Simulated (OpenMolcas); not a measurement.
# Excited-state calculation of SiNH₄ClO (part 1 of 3)

- system: SiNH₄ClO
- method: MC-PDFT (ftrevPBE)/ANO-RCC-VDZP, DKH2 (OpenMolcas 26.06)

The geometry comes from this level: PBE0-D4/def2-TZVP.

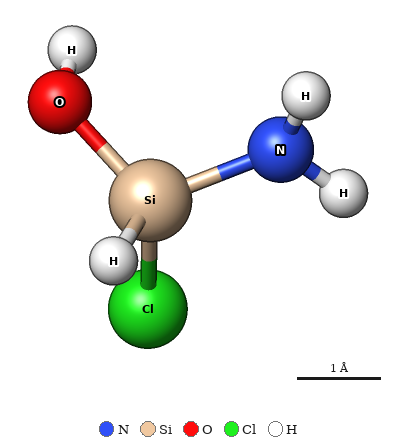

Figure 1. The structure (ball-and-stick view, seen at a tilt). Bond lengths as drawn: Cl–Si 2.06 Å, H–N 1.01 Å, H–O 0.96 Å, H–Si 1.47 Å, N–Si 1.70 Å and O–Si 1.63 Å.

## The input
```
>>> EXPORT MOLCAS_PRINT=2
&gateway
coord=mol.xyz
basis=ANO-RCC-VDZP
group=NoSym
ricd
&seward
&rasscf
fileorb=$CurrDir/step2.RasOrb
spin=1
nactel=6 0 0
inactive=22
ras2=5
ciroot=3 3 1
orblisting=Few
orbappear=Compact
&mcpdft
ksdft=FT:revPBE
lambda=0.25
```

## File mol.xyz
```
8

N     -0.749800     0.885600    -0.289000
Si     0.524400    -0.226200    -0.115300
O      0.551300    -0.861300     1.386900
Cl     0.173100    -1.641600    -1.566900
H     -1.217200     0.998000    -1.172700
H     -0.806900     1.712400     0.283000
H      1.896700     0.277200    -0.308600
H     -0.279500    -1.201200     1.726700
```

Hardware: 1 thread of Intel Xeon @ 2.90GHz (Ice Lake), 64 GiB of memory available, shared host.

Command:
```bash
export MOLCAS_MEM=1860
pymolcas step8.inp > step8.log
```

## What the program printed
```
--- Start Module: gateway ---

                                              &GATEWAY

                       available to each process: 1.9 GB of memory, 1 thread

++    Symmetry information:
      ---------------------

                    Character Table for C1

                             E
                    a        1  x, y, xy, Rz, z, xz, Ry, yz, Rx, I
--

++    Basis set information:
      ----------------------

      Basis set label: N.ANO-RCC...3S2P1D.

      Electronic valence basis set:
      ------------------
      Associated Effective Charge   7.000000 au
      Associated Actual Charge      7.000000 au
      Nuclear Model: Point charge

      Shell  nPrim  nBasis  Cartesian Spherical Contaminant
         s      14       3        X
         p       9       2        X
         d       4       1                 X

      Basis set label: SI.ANO-RCC...4S3P1D.

      Electronic valence basis set:
      ------------------
      Associated Effective Charge  14.000000 au
      Associated Actual Charge     14.000000 au
      Nuclear Model: Point charge

      Shell  nPrim  nBasis  Cartesian Spherical Contaminant
         s      17       4        X
         p      12       3        X
         d       5       1                 X

      Basis set label: O.ANO-RCC...3S2P1D.

      Electronic valence basis set:
      ------------------
      Associated Effective Charge   8.000000 au
      Associated Actual Charge      8.000000 au
      Nuclear Model: Point charge

      Shell  nPrim  nBasis  Cartesian Spherical Contaminant
         s      14       3        X
         p       9       2        X
         d       4       1                 X

      Basis set label: CL.ANO-RCC...4S3P1D.

      Electronic valence basis set:
      ------------------
      Associated Effective Charge  17.000000 au
      Associated Actual Charge     17.000000 au
      Nuclear Model: Point charge

      Shell  nPrim  nBasis  Cartesian Spherical Contaminant
         s      17       4        X
         p      12       3        X
         d       5       1                 X

      Basis set label: H.ANO-RCC...2S1P.

      Electronic valence basis set:
      ------------------
      Associated Effective Charge   1.000000 au
      Associated Actual Charge      1.000000 au
      Nuclear Model: Point charge

      Shell  nPrim  nBasis  Cartesian Spherical Contaminant
         s       8       2        X
         p       4       1        X
--

++    Molecular structure info:
      -------------------------

                    ************************************************
                    **** Cartesian Coordinates / bohr, angstrom ****
                    ************************************************

     Center  Label                x              y              z                     x              y              z
        1      N1              -1.416917       1.673541      -0.546131             -0.749800       0.885600      -0.289000
        2      SI2              0.990972      -0.427456      -0.217885              0.524400      -0.226200      -0.115300
        3      O3               1.041806      -1.627621       2.620861              0.551300      -0.861300       1.386900
        4      CL4              0.327112      -3.102174      -2.961012              0.173100      -1.641600      -1.566900
        5      H5              -2.300175       1.885947      -2.216082             -1.217200       0.998000      -1.172700
        6      H6              -1.524820       3.235967       0.534792             -0.806900       1.712400       0.283000
        7      H7               3.584244       0.523832      -0.583169              1.896700       0.277200      -0.308600
        8      H8              -0.528178      -2.269939       3.262990             -0.279500      -1.201200       1.726700

                    ***************************************
                    *    InterNuclear Distances / bohr    *
                    ***************************************

               1 N1            2 SI2           3 O3            4 CL4           5 H5            6 H6
    1 N1       0.000000
    2 SI2      3.212455        0.000000
    3 O3       5.193537        3.082444        0.000000
    4 CL4      5.628565        3.888389        5.817422        0.000000
    5 H5       1.901052        4.491800        6.849088        5.686731        0.000000
    6 H6       1.902948        4.507372        5.881644        7.471435        3.160861        0.000000
    7 H7       5.131745        2.786294        4.621531        5.423188        6.256847        5.891353
    8 H8       5.554304        4.221263        1.813768        6.337376        7.101520        6.225059

               7 H7            8 H8
    7 H7       0.000000
    8 H8       6.285707        0.000000

                    *******************************************
                    *    InterNuclear Distances / angstrom    *
                    *******************************************

               1 N1            2 SI2           3 O3            4 CL4           5 H5            6 H6
    1 N1       0.000000
    2 SI2      1.699958        0.000000
    3 O3       2.748302        1.631159        0.000000
    4 CL4      2.978508        2.057647        3.078447        0.000000
    5 H5       1.005993        2.376958        3.624381        3.009288        0.000000
    6 H6       1.006997        2.385199        3.112432        3.953713        1.672655        0.000000
    7 H7       2.715603        1.474444        2.445609        2.869827        3.310981        3.117570
    8 H8       2.939211        2.233796        0.959805        3.353595        3.757963        3.294159

               7 H7            8 H8
    7 H7       0.000000
    8 H8       3.326253        0.000000

                    **************************************
                    *    Valence Bond Angles / degree    *
                    **************************************
                          Atom centers                 Phi
                      5 H5       1 N1       6 H6       112.39
--

            Nuclear Potential Energy            228.75909172 au

--- Stop Module: gateway /rc=_RC_ALL_IS_WELL_ ---
--- Module gateway spent 1 second ---

--- Start Module: seward ---

                                              &SEWARD

                       available to each process: 1.9 GB of memory, 1 thread

               SEWARD will generate:
                  Multipole Moment integrals up to order  2
                  Kinetic Energy integrals
                  Nuclear Attraction integrals (point charge)
                  One-Electron Hamiltonian integrals
                  Velocity integrals
                  Relativistic Douglas-Kroll-Hess integrals:
                    - Parametrization         : EXP
                    - DKH order of Hamiltonian: 2
                    - DKH order of Properties : 0
                         - multipole moment operators
                         - electric potential operators
                         - contact operators
                  Orbital angular momentum around (  0.3631  -1.2337  -0.7668 )
                  Velocity quadrupole around (  0.3631  -1.2337  -0.7668 )
                  Atomic mean-field integrals
                  RI decomposed two-electron repulsion integrals stored Cholesky style
                   - acCD auxiliary basis
                   - CD Threshold:   1.00E-04

                   Integrals are discarded if absolute value <: 1.00E-14
                   Integral cutoff threshold is set to       <: 1.00E-16

            Nuclear Potential Energy            228.75909172 au

      Basis set specifications :
      Symmetry species         a
      Basis functions           84

--- Stop Module: seward /rc=_RC_ALL_IS_WELL_ ---
--- Module seward spent 2 seconds ---

--- Start Module: rasscf ---

                                              &RASSCF

                       available to each process: 1.9 GB of memory, 1 thread

      Header of the ONEINT file:
      --------------------------

      OrdInt status: non-squared

      Cartesian coordinates in angstrom:
      -----------------------------------------------------
      No.  Label        X            Y            Z
      -----------------------------------------------------
       1   N1        -0.74980000   0.88560000  -0.28900000
       2   SI2        0.52440000  -0.22620000  -0.11530000
       3   O3         0.55130000  -0.86130000   1.38690000
       4   CL4        0.17310000  -1.64160000  -1.56690000
       5   H5        -1.21720000   0.99800000  -1.17270000
       6   H6        -0.80690000   1.71240000   0.28300000
       7   H7         1.89670000   0.27720000  -0.30860000
       8   H8        -0.27950000  -1.20120000   1.72670000
      -----------------------------------------------------
      Nuclear repulsion energy =  228.75909172

++    Wave function specifications:
      -----------------------------

      Number of closed shell electrons          44
      Number of electrons in active shells       6
      Max number of holes in RAS1 space          0
      Max nr of electrons in RAS3 space          0
      Number of inactive orbitals               22
      Number of active orbitals                  5
      Number of secondary orbitals              57
      Spin quantum number                      0.0
      State symmetry                             1
--

++    Orbital specifications:
      -----------------------

      Symmetry species                           1
                                                 a
      Frozen orbitals                            0
      Inactive orbitals                         22
      Active orbitals                            5
      RAS1 orbitals                              0
      RAS2 orbitals                              5
      RAS3 orbitals                              0
      Secondary orbitals                        57
      Deleted orbitals                           0
      Number of basis functions                 84
--

++    CI expansion specifications:
      ----------------------------

      Number of CSFs                            50
      Number of spin combinations               55
      Number of determinants                   100
      Number of root(s) required                 3
      Root chosen for geometry opt.              3
      CI roots used                              1     2     3
      weights                                0.333 0.333 0.333
      highest root included in the CI            3
      max. size of the explicit Hamiltonian     50
--

++    Optimization specifications:
      ----------------------------

      RASSCF algorithm: LK RI/DF
      Maximum number of macro iterations       200
      Maximum number of SX iterations          100
      Threshold for RASSCF energy            1.000E-08
      Threshold for max MO rotation          1.000E-01
      Threshold for max BLB element          1.000E-04
      Level shift parameter                  5.000E-01
      Make Quasi-Newton update
--

      The MO-coefficients are taken from the file:
      step2.RasOrb
      Title: RASSCF average (pseudo-natural) orbitals

      Total molecular charge    0.00

      ************************************************************************************************************************
      *                                            Wave function control section                                             *
      ************************************************************************************************************************

                                         RASSCF iterations: Energy and convergence statistics
                                         ----------------------------------------------------

          iter iter root      energy       change     param      element    value   shift minimum  type update hh:mm:ss
 Nr of preliminary CI iterations:   1
        1   1    4    0  -882.20330179    0.00E+00  -1.14E-04   18  28 1  2.62E-06   0.33   0.00    SX    NO    0:00:00
        2   1    4    0  -882.20330179   -4.68E-10  -4.32E-05   21  26 1  1.58E-06   0.33   0.00    SX    NO    0:00:00
        3   1    3    0  -882.20330179   -1.12E-10  -1.74E-05   21  26 1  1.03E-06   0.33   0.00    SX    NO    0:00:00
        4   1    3    0  -882.20330179   -4.16E-11   7.75E-06   26  29 1  7.15E-07   0.33   0.00    SX    NO    0:00:00
      Convergence after  4 iterations
        5   1    3    0  -882.20330179   -2.13E-11   7.75E-06   26  29 1  5.42E-07   0.33   0.00    SX    NO    0:00:00

      ************************************************************************************************************************
                                                      Wave function printout:
                       occupation of active orbitals, and spin coupling of open shells (u,d: Spin up or down)
      ************************************************************************************************************************

      Note: transformation to natural orbitals
      has been made, which may change the order of the CSFs.

      printout of CI-coefficients larger than  0.05 for root  1
      energy=    -882.376207
      conf/sym  11111     Coeff  Weight
             1  22200   0.99099 0.98207
             9  2u20d  -0.09992 0.00998
            15  u22d0   0.06749 0.00455

      printout of CI-coefficients larger than  0.05 for root  2
      energy=    -882.148958
      conf/sym  11111     Coeff  Weight
             2  22ud0   0.99524 0.99050
            10  2udud   0.06494 0.00422
            16  u2d20  -0.05248 0.00275

      printout of CI-coefficients larger than  0.05 for root  3
      energy=    -882.084740
      conf/sym  11111     Coeff  Weight
             4  22u0d   0.99584 0.99169
            13  2ud02   0.05985 0.00358
            18  u2dud  -0.05230 0.00274

      Natural orbitals and occupation numbers for root  1
      sym 1:   1.997079   1.994666   1.999733   0.003256   0.005266

      Natural orbitals and occupation numbers for root  2
      sym 1:   1.999292   1.996283   1.003814   0.995969   0.004642

      Natural orbitals and occupation numbers for root  3
      sym 1:   1.997110   1.998807   1.005382   0.004543   0.994158

      ************************************************************************************************************************
      *                                                    Final results                                                     *
      ************************************************************************************************************************

++    Final optimization conditions:
      ------------------------------
```

Cost: the OpenMolcas run behind this (8 atoms in its input) took 9 s of wall time on one thread of Intel Xeon Platinum 8375C (Ice Lake). The machine was shared, so the time is rough.
